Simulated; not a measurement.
**TmPt$_{3}$: single-point calculation (part 1 of 3)**

The run: single-point calculation of TmPt$_{3}$ (Pm-3m, 4 atoms in the cell). Method and program: DFT LDA+U, spin-orbit coupling, plane waves, PAW, Ueff = 5 eV on Tm f.

The run did not end well. It belongs to a series of runs on one base structure; here: spin-orbit coupling, moments along [1, 0, 0]. Figures and captions count atoms from 1; the log counts them from 0 in places.

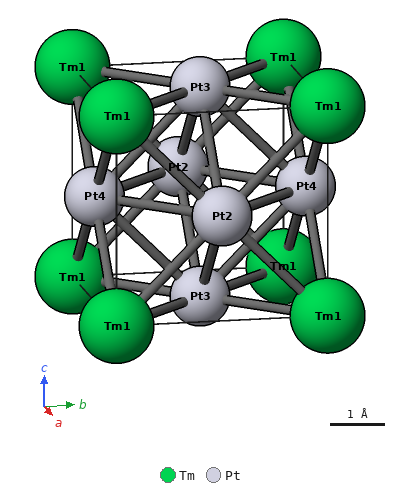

Figure 1. The structure as given in the input (ball-and-stick view of the cell of the calculation, seen slightly off an axis; atoms are numbered from 1 in the order of the input). An atom can appear more than once, as a periodic image. Near neighbours in the periodic cell (some may lie outside the picture): Tm has 12 Pt at 2.86 Å; Pt has 8 Pt at 2.86 Å and 4 Tm at 2.86 Å.

The input
```yaml
crystal:
  lattice:
    - [4.0399986929, 0.0, 0.0]
    - [0.0, 4.0399986929, 0.0]
    - [0.0, 0.0, 4.0399986929]
  atoms:
    - { symbol: Tm, position: [0.0, 0.0, 0.0], spin: 2.13, spin_axis: [1.0, 0.0, 0.0] }
    - { symbol: Pt, position: [0.0, 0.5, 0.5] }
    - { symbol: Pt, position: [0.5, 0.5, 0.0] }
    - { symbol: Pt, position: [0.5, 0.0, 0.5] }
basis:
  ecutwfc: 420
  ecutrho_ratio: 4
kpoints:
  mp_grid: { grid: [8, 8, 8] }
hamiltonian:
  xc: lda
  hubbard: { sites: [{ species: Tm, l: f, u_eff: 5.0 }] }
scf:
  occupations: { method: gaussian, width: 0.05 }
  lower_state_search: "off"
  convergence: { dr2_threshold: 1.0e-09 }
output:
  forces: true
  stress: true
  eigenvalues: true
  populations: true
  hubbard: { sites: [{ species: Tm, l: f }] }
magnetization:
  noncollinear: true
  spin_orbit: true
checkpoint:
  read: start.run
  write: ck
  compress: false
  write_wavefunctions: false
  write_every: 100000
```

Launch command:
```bash
dft run input.yaml --threads 4 --pin off --max-ram 9216MiB --backend cpu --events-out ev --progress --plain --runs-dir out
```

Output
```
Warning: output.stress: scf.convergence.dr2_threshold = 1e-9 eV is looser than the 4e-10 eV advised for a printed stress (1e-10 eV for each atom of the cell: 4). What an SCF threshold leaves in a stress goes as its square root, and in the free energy as the threshold itself, and one threshold admits the most on a small cell: of the crystals measured, under no hybrid functional and no lock of the moments, on runs that ended without the residual-converged pass, on stresses that held no estimate of that error, the worst erred by over 100 MPa in a component at 1e-7 eV an atom and by under 5 at 1e-10. Set scf.convergence.dr2_threshold to 4e-10 eV or tighter. The threshold is an SCF's pass mark: one that does not reach it within its budget of iterations ends unconverged, or closes short of it on a stop that the run arms, and scf.convergence.dr2_threshold's page says what that costs each kind of run
Warning: checkpoint.read: spin treatment differs: saved collinear, current noncollinear; the saved charge density seeds this run and the saved magnetisation is not carried: the magnetisation starts from this deck's starting moments; the saved density holds an absolute magnetisation of 2.1e0 μB; saved orbitals, DFT+U occupations, PAW projector densities and the kinetic-energy density are not carried
Warning: checkpoint.read: this run does not keep the saved density whole: its symmetry group (8 unitary and 8 antiunitary operations, among those of the magnetic group BNS 123.345 as this input orients it) does not hold it: RMS lost 9.68e-3 e/Å³; density tolerance 1.0e-4; the SCF starts from the saved density, and no density that it builds holds that part; to read the state as it was made, give this input the starting moments and other settings that lowered the symmetry of the run that wrote it (that run's record.json, where it wrote one, keeps its input and symmetry notices), where this input takes them, or set crystal.symmetry.detect: false where this input takes that
Tm: projections on atomic orbitals take those of the free atom [Kr 4d10] 4f13 5s2 5p6 5d0 6s2, of charge +0.00 (hamiltonian.pseudopotentials.projection_atoms); the dataset's partial waves leave at most 2.3e-4 of an orbital's norm unspanned inside its sphere
Pt: projections on atomic orbitals take those of the free atom [Kr 4d10 4f14] 5s2 5p6 5d9 6s1, of charge +0.00 (hamiltonian.pseudopotentials.projection_atoms); the dataset's partial waves leave at most 4.2e-6 of an orbital's norm unspanned inside its sphere
Engine: dft, aarch64-unknown-linux-gnu
Pseudopotentials: kind: paw_fr
Pseudopotential: Tm, paw_fr, valence charge 23, recommended cutoff 420 eV (normal), Tm.paw#standard-fr
Pseudopotential: Pt, paw_fr, valence charge 18, recommended cutoff 420 eV (normal), Pt.paw#standard-fr
Functional definition: SPW92
  exchange = slater_x
  correlation = pw_c
Crystal: 4 atoms, lattice volume = 65.939 Å³
Basis set: ecut = 420 eV, 1309 PW (Γ)
Bands: 94, of which v1, the nominal top of the filled ones, is band 77 counted from 1 (76 counted from 0)
Symmetry: 8 space group operations + 8 with time reversal
Magnetic group: BNS 123.345 (UNI 1005), of the structure as read, at distance tolerance 4.0e-5 Å
k-points: 75 of 512 (time reversal used)
Projection manifold: j_resolved (fully-relativistic pseudo-atomic orbitals)
Non-local potential: Tm, projectors of the file, l = 0: 3, l = 1: 4, l = 2: 4, l = 3: 6
Non-local potential: Pt, projectors of the file, l = 0: 3, l = 1: 4, l = 2: 4, l = 3: 2
PAW form: soft (Blöchl's): semilocal exchange-correlation on the pseudo side does not see the compensation charge
PAW frozen core: Tm, regenerated for the run's functional, and the local potential with it (the file was generated under x = pbe(κ = 0.804, μ = 0.2195149727645171), c = pbe(β = 0.06672455060314922))
PAW frozen core: Pt, regenerated for the run's functional, and the local potential with it (the file was generated under x = pbe(κ = 0.804, μ = 0.2195149727645171), c = pbe(β = 0.06672455060314922))
PAW one-centre angular grid: Tm, 590 points (default); XC on 64 Gauss nodes
PAW one-centre angular grid: Pt, 590 points (default); XC on 64 Gauss nodes
Initial density: the charge density (read from a saved state, or passed on in memory by this solve's first SCF, by the result behind which a high-spin start is tried, by an earlier step or by the calling program), spin-split by the starting moments, if any
Starting moments: Σ|m| = 2.13 μB on 1 of 4 sites
Initial wavefunctions: pseudopotential atomic-orbital guess
Functional: x = slater, c = lda
```

The LDA+U single point with spin-orbit coupling behind this (4 atoms in its input) was stopped at its time limit after 7.5 min of wall time on 4 threads of Arm Neoverse V1, with a peak memory of 2.8 GiB. The host was shared with other jobs. The program was a development build.
